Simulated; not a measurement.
Single-point calculation, with input and output: Al$_{32}$N$_{31}$O (charge +1) (part 1 of 2)

Al$_{32}$N$_{31}$O (defect cell, 64 atoms in the cell, total charge +1), computed with DFT, HSE06, PAW, plane waves (unnamed code).

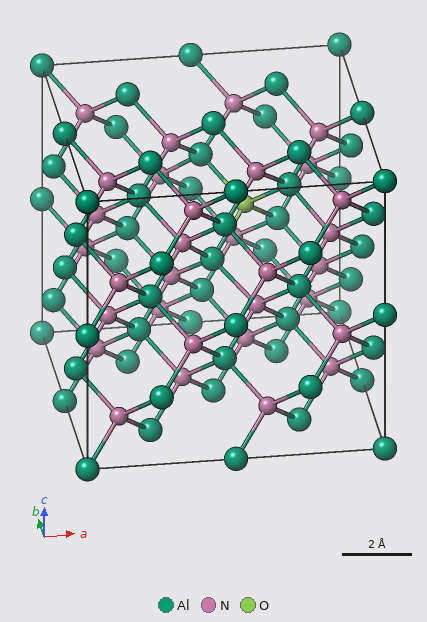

*The structure as given in the input (ball-and-stick view of the cell of the calculation, seen at an oblique angle).*

**The input**
```yaml
crystal:
  lattice:
    - [8.755444, 0.000000, 0.000000]
    - [0.000000, 8.755444, 0.000000]
    - [0.000000, 0.000000, 8.755444]
  atoms:
    - { symbol: Al, position: [0.999789, 0.000000, 0.000241] }
    - { symbol: Al, position: [0.999908, 0.000204, 0.499881] }
    - { symbol: Al, position: [0.999961, 0.499732, 0.000274] }
    - { symbol: Al, position: [0.000321, 0.499867, 0.500092] }
    - { symbol: Al, position: [0.499439, 0.000270, 0.000452] }
    - { symbol: Al, position: [0.499557, 0.000695, 0.500076] }
    - { symbol: Al, position: [0.499603, 0.499914, 0.000899] }
    - { symbol: Al, position: [0.495288, 0.495687, 0.495739] }
    - { symbol: Al, position: [0.249471, 0.249764, 0.000145] }
    - { symbol: Al, position: [0.249298, 0.249670, 0.499733] }
    - { symbol: Al, position: [0.249514, 0.750231, 0.000342] }
    - { symbol: Al, position: [0.248751, 0.749885, 0.500076] }
    - { symbol: Al, position: [0.749904, 0.249771, 0.000301] }
    - { symbol: Al, position: [0.749492, 0.249158, 0.500026] }
    - { symbol: Al, position: [0.749662, 0.749956, 0.001002] }
    - { symbol: Al, position: [0.754066, 0.754434, 0.495899] }
    - { symbol: Al, position: [0.249474, 0.000093, 0.250005] }
    - { symbol: Al, position: [0.249418, 0.000118, 0.750367] }
    - { symbol: Al, position: [0.249298, 0.499614, 0.249790] }
    - { symbol: Al, position: [0.248946, 0.499998, 0.749997] }
    - { symbol: Al, position: [0.749883, 0.000154, 0.249901] }
    - { symbol: Al, position: [0.749735, 0.000884, 0.750175] }
    - { symbol: Al, position: [0.749636, 0.500021, 0.249285] }
    - { symbol: Al, position: [0.753910, 0.495813, 0.754402] }
    - { symbol: Al, position: [0.999609, 0.249809, 0.249914] }
    - { symbol: Al, position: [0.999896, 0.249763, 0.750366] }
    - { symbol: Al, position: [0.999904, 0.750216, 0.249885] }
    - { symbol: Al, position: [0.000486, 0.750000, 0.750205] }
    - { symbol: Al, position: [0.499283, 0.249753, 0.249856] }
    - { symbol: Al, position: [0.499569, 0.249138, 0.750092] }
    - { symbol: Al, position: [0.499528, 0.749969, 0.249363] }
    - { symbol: Al, position: [0.495421, 0.754446, 0.754557] }
    - { symbol: N, position: [0.124770, 0.125088, 0.125269] }
    - { symbol: N, position: [0.124843, 0.125092, 0.625261] }
    - { symbol: N, position: [0.124830, 0.625174, 0.125235] }
    - { symbol: N, position: [0.124734, 0.625089, 0.625262] }
    - { symbol: N, position: [0.624824, 0.125182, 0.125306] }
    - { symbol: N, position: [0.624745, 0.125036, 0.625278] }
    - { symbol: N, position: [0.624706, 0.625146, 0.125307] }
    - { symbol: N, position: [0.374966, 0.375295, 0.125253] }
    - { symbol: N, position: [0.375969, 0.376262, 0.625574] }
    - { symbol: N, position: [0.375057, 0.874924, 0.125199] }
    - { symbol: N, position: [0.375987, 0.873804, 0.624760] }
    - { symbol: N, position: [0.874543, 0.375430, 0.125134] }
    - { symbol: N, position: [0.873482, 0.376263, 0.624818] }
    - { symbol: N, position: [0.874558, 0.874865, 0.125394] }
    - { symbol: N, position: [0.873680, 0.873987, 0.625828] }
    - { symbol: N, position: [0.375030, 0.125165, 0.375486] }
    - { symbol: N, position: [0.375027, 0.124930, 0.875001] }
    - { symbol: N, position: [0.375854, 0.625458, 0.376402] }
    - { symbol: N, position: [0.376069, 0.624672, 0.874005] }
    - { symbol: N, position: [0.874506, 0.124987, 0.375575] }
    - { symbol: N, position: [0.874628, 0.125236, 0.875083] }
    - { symbol: N, position: [0.873559, 0.624694, 0.376469] }
    - { symbol: N, position: [0.873591, 0.625580, 0.874097] }
    - { symbol: N, position: [0.124781, 0.375270, 0.375407] }
    - { symbol: N, position: [0.124784, 0.375450, 0.874950] }
    - { symbol: N, position: [0.124701, 0.874865, 0.375545] }
    - { symbol: N, position: [0.124938, 0.874822, 0.875068] }
    - { symbol: N, position: [0.625108, 0.376343, 0.376377] }
    - { symbol: N, position: [0.624301, 0.376330, 0.874033] }
    - { symbol: N, position: [0.624348, 0.873882, 0.376482] }
    - { symbol: N, position: [0.625316, 0.873957, 0.874124] }
    - { symbol: O, position: [0.624903, 0.625128, 0.625214] }
  symmetry: { detect: false }
kpoints:
  mp_grid: { grid: [1, 1, 1], shift: [0.25, 0.25, 0.25] }
hamiltonian:
  xc: hse06
total_charge: 1
scf:
  occupations: { method: fermi_dirac, width: 0.01 }
output:
  forces: true
  eigenvalues: true
  populations: true
  charged_corrections: { epsilon: 8.5 }
  eigenstates: { kpoints: [[0.25, 0.25, 0.25]], e_range: [-6.0, 6.0], localisation: true }
```

Run on 8 threads of Intel Xeon, 18 GiB of memory available, shared host.

Launch command:
```bash
dft run in.yaml --threads 8 --pin off --max-ram 17100MiB --runs-dir r --events-out ev --progress --plain
```

**What the program printed**
```
Pseudopotentials: kind: paw
Functional definition: HSE06
  parameter a = 0.25
  parameter omega = 0.11/bohr
  exchange = pbe_x - a*pbe_x_sr(omega) + a*exact_x_sr(omega)
  correlation = pbe_c
Crystal: 64 atoms, lattice volume = 671.173 Å³
Basis set: ecut = 420 eV, 13205 PW (Γ), exchange–correlation on 120×120×120 points (8 copies of the dense FFT grid, shifted against one another)
Bands: 192, of which v1, the nominal top of the filled ones, is band 128 counted from 1 (127 counted from 0)
Symmetry: 1 space group operations
k-points: 1
Non-local potential: Al, projectors of the file, l = 0: 2, l = 1: 2, l = 2: 1
Non-local potential: N, projectors of the file, l = 0: 2, l = 1: 2, l = 2: 1
Non-local potential: O, projectors of the file, l = 0: 2, l = 1: 2, l = 2: 1
PAW form: soft (Blöchl's): semilocal exchange-correlation on the pseudo side does not see the compensation charge
PAW frozen core: Al, regenerated for the run's functional, and the local potential with it (the file was generated under x = pbe(κ = 0.804, μ = 0.2195149727645171), c = pbe(β = 0.06672455060314922))
PAW frozen core: N, regenerated for the run's functional, and the local potential with it (the file was generated under x = pbe(κ = 0.804, μ = 0.2195149727645171), c = pbe(β = 0.06672455060314922))
PAW frozen core: O, regenerated for the run's functional, and the local potential with it (the file was generated under x = pbe(κ = 0.804, μ = 0.2195149727645171), c = pbe(β = 0.06672455060314922))
PAW one-centre angular grid: Al, 110 points (default); XC on 64 Gauss nodes
PAW one-centre angular grid: N, 110 points (default); XC on 64 Gauss nodes
PAW one-centre angular grid: O, 110 points (default); XC on 96 Gauss nodes
Initial density: superposition of atomic densities (neutral atoms scaled as one to the charged cell's electrons: chi_scale 0, normalization atom), corrected by the library's trained network
Initial wavefunctions: pseudopotential atomic-orbital guess
Functional: x = pbe(κ = 0.804, μ = 0.2195149727645171), c = pbe(β = 0.06672455060314922), warm-up for x = pbe(κ = 0.804, μ = 0.2195149727645171) + 0.25 (exact − pbe) at short range (hse, ω = 0.20786987370883472 Å⁻¹), c = pbe(β = 0.06672455060314922); HSE06 as pw.x's `hse` composes it (authors' and Libxc's form: `xc: wpbeh`)
SCF iter   1: F=—  HF=-29766.905252 eV  |F-HF|=—  |Δ(HF+E_count)|=         —  Δρ=6.02e-3  dr2=2.33e-1  ethr=1.77e-3  ⟨swp⟩=12.0  Hψ=1127  notcnv=0
preconditioner: auto → none  [insulator: Δε(μ)=4.213 eV  Ē_g=13.231 eV  σ=0.010 eV  W_gap=1.00  n_scr=146 (ndim 8)  ℏωp=22.9 eV  f_vac=0.000  D(μ)=0.00/eV (n_scr^D=0)]
iter 2 solved again at ethr=1.25e-6 eV; its pass at ethr=9.12e-5 eV (dr2=3.19e-3 eV) is discarded
SCF iter   2: F=—  HF=-29766.851117 eV  |F-HF|=—  |Δ(HF+E_count)|=   5.41e-2  Δρ=8.39e-4  dr2=2.99e-3  ethr=1.25e-6  ⟨swp⟩=8.0  Hψ=1125  notcnv=0  defer=1
SCF iter   3: F=-29766.851571 eV  HF=-29766.851449 eV  |F-HF|=1.22e-4  |Δ(HF+E_count)|=   3.32e-4  Δρ=3.71e-4  dr2=4.65e-4  ethr=1.17e-6  ⟨swp⟩=3.0  Hψ=340  notcnv=0  defer=1
SCF 1 stopped early in 3 iterations: F = -29766.851571 eV  dr2 = 4.65e-4
  greatest PAW one-centre occupation: 0.858 electrons in one spin orbital (limit 2), on the O atom at site 63 (counted from 0), in its partial waves of l = 0
Initial density: handed on by an earlier stage of this run
Initial wavefunctions: those handed on with the density
Functional: x = pbe(κ = 0.804, μ = 0.2195149727645171) + 0.25 (exact − pbe) at short range (hse, ω = 0.20786987370883472 Å⁻¹), c = pbe(β = 0.06672455060314922); HSE06 as pw.x's `hse` composes it (authors' and Libxc's form: `xc: wpbeh`)
Exchange kernel: α = 0.2500, screened, ω = 0.2079 Å⁻¹, Wigner–Seitz truncation, v(0) = 833.9805 eV·Å³, q-mesh 1×1×1, nearest image of the exchange supercell L = 8.76 Å, pair-density grid 45×45×45, without the augmentation charges, whose exchange is taken in its separable form (sized by the pseudopotential files, 60×60×60 at the most)
Frozen-core exchange: fock
SCF iter   1: F=—  HF=-29781.248504 eV  |F-HF|=—  |Δ(HF+E_count)|=         —  Δρ=6.55e-3  dr2=1.50e-1  ethr=1.82e-6  ⟨swp⟩=11.0  Hψ=1145  notcnv=0
preconditioner: auto → none  [insulator: Δε(μ)=5.411 eV  Ē_g=15.199 eV  σ=0.010 eV  W_gap=1.00  n_scr=146 (ndim 8)  ℏωp=22.9 eV  f_vac=0.000  D(μ)=0.00/eV (n_scr^D=0)]
SCF iter   2: F=—  HF=-29781.194417 eV  |F-HF|=—  |Δ(HF+E_count)|=   5.41e-2  Δρ=2.92e-3  dr2=4.11e-2  ethr=1.82e-6  ⟨swp⟩=5.0  Hψ=618  notcnv=0
SCF iter   3: F=—  HF=-29781.182688 eV  |F-HF|=—  |Δ(HF+E_count)|=   1.17e-2  Δρ=6.11e-4  dr2=1.21e-2  ethr=1.82e-6  ⟨swp⟩=5.0  Hψ=615  notcnv=0
SCF iter   4: F=—  HF=-29781.270063 eV  |F-HF|=—  |Δ(HF+E_count)|=   8.74e-2  Δρ=5.68e-4  dr2=1.86e-3  ethr=1.37e-6  ⟨swp⟩=6.0  Hψ=768  notcnv=0
SCF iter   5: F=—  HF=-29781.269620 eV  |F-HF|=—  |Δ(HF+E_count)|=   4.43e-4  Δρ=9.29e-5  dr2=1.96e-4  ethr=6.71e-7  ⟨swp⟩=3.0  Hψ=324  notcnv=0
SCF iter   6: F=—  HF=-29781.270759 eV  |F-HF|=—  |Δ(HF+E_count)|=   1.14e-3  Δρ=1.09e-4  dr2=1.31e-4  ethr=1.90e-8  ⟨swp⟩=5.0  Hψ=653  notcnv=0
SCF iter   7: F=-29781.270723 eV  HF=-29781.270731 eV  |F-HF|=8.55e-6  |Δ(HF+E_count)|=   2.81e-5  Δρ=4.71e-5  dr2=2.38e-5  ethr=1.90e-8  ⟨swp⟩=4.0  Hψ=464  notcnv=0
SCF 2 stopped early in 7 iterations: F = -29781.270723 eV  dr2 = 2.38e-5
  Residual-converged pass: ⟨swp⟩=3.0  Hψ=448  notcnv=0  max |occ|·‖R‖ = 5.3e-6 eV (tolerance 6.7e-6 eV)  dr2=2.41e-5  dr2_onsite=6.53e-7  max |Δocc| = 0.0e0
  greatest PAW one-centre occupation: 0.860 electrons in one spin orbital (limit 2), on the O atom at site 63 (counted from 0), in its partial waves of l = 0
hybrid outer 1: dexx = +9.435e-2 eV, tail = 9.03e-5 eV
SCF iter   1: F=—  HF=-29781.270382 eV  |F-HF|=—  |Δ(HF+E_count)|=         —  Δρ=2.02e-5  dr2=2.73e-6  ethr=1.76e-7  ⟨swp⟩=8.0  Hψ=531  notcnv=0
preconditioner: auto → none  [insulator: Δε(μ)=5.430 eV  Ē_g=15.204 eV  σ=0.010 eV  W_gap=1.00  n_scr=146 (ndim 8)  ℏωp=22.9 eV  f_vac=0.000  D(μ)=0.00/eV (n_scr^D=0)]
SCF iter   2: F=—  HF=-29781.270382 eV  |F-HF|=—  |Δ(HF+E_count)|=   2.12e-7  Δρ=8.17e-6  dr2=3.60e-7  ethr=8.46e-10  ⟨swp⟩=3.0  Hψ=448  notcnv=0
SCF iter   3: F=—  HF=-29781.270383 eV  |F-HF|=—  |Δ(HF+E_count)|=   1.40e-6  Δρ=9.17e-6  dr2=6.13e-7  ethr=7.81e-11  ⟨swp⟩=7.0  Hψ=662  notcnv=0  defer=1
SCF iter   4: F=—  HF=-29781.270383 eV  |F-HF|=—  |Δ(HF+E_count)|=   1.48e-7  Δρ=1.53e-6  dr2=2.61e-8  ethr=7.81e-11  ⟨swp⟩=4.0  Hψ=459  notcnv=0
SCF iter   5: F=-29781.270383 eV  HF=-29781.270383 eV  |F-HF|=1.41e-9  |Δ(HF+E_count)|=   6.14e-9  Δρ=5.71e-7  dr2=3.26e-9  ethr=7.23e-12  ⟨swp⟩=3.0  Hψ=388  notcnv=0
SCF 3 converged in 5 iterations: F = -29781.270383 eV  dr2 = 3.26e-9
  Residual-converged pass: ⟨swp⟩=2.0  Hψ=320  notcnv=0  max |occ|·‖R‖ = 2.0e-6 eV (tolerance 2.5e-6 eV)  dr2=3.18e-9  dr2_onsite=2.47e-10  max |Δocc| = 0.0e0
```

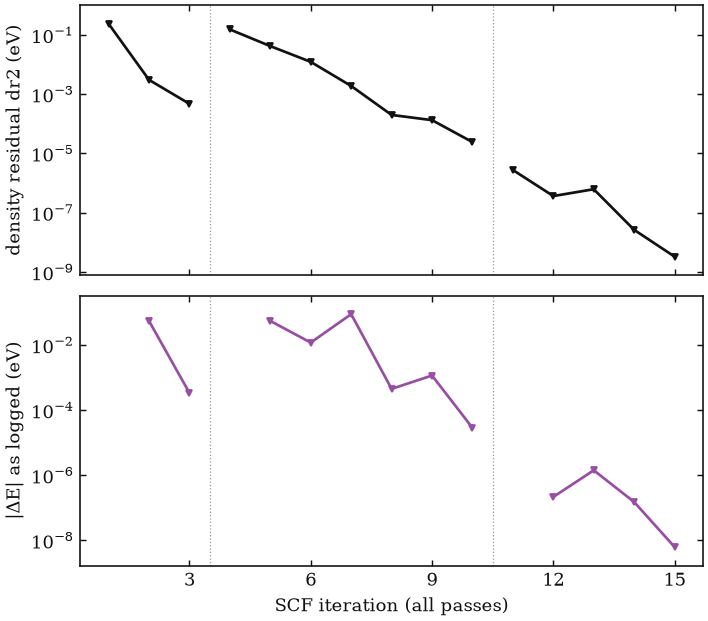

*Convergence of the self-consistent field: density residual dr2 and size of the energy change against the SCF iteration. The run starts with a semilocal functional; after that each stretch between dotted lines is one SCF of the hybrid functional between two exact rebuilds of the exchange operator by the outer loop. Early passes are stopped at a loose threshold.*

The passes take 3, 7 and 5 iterations.
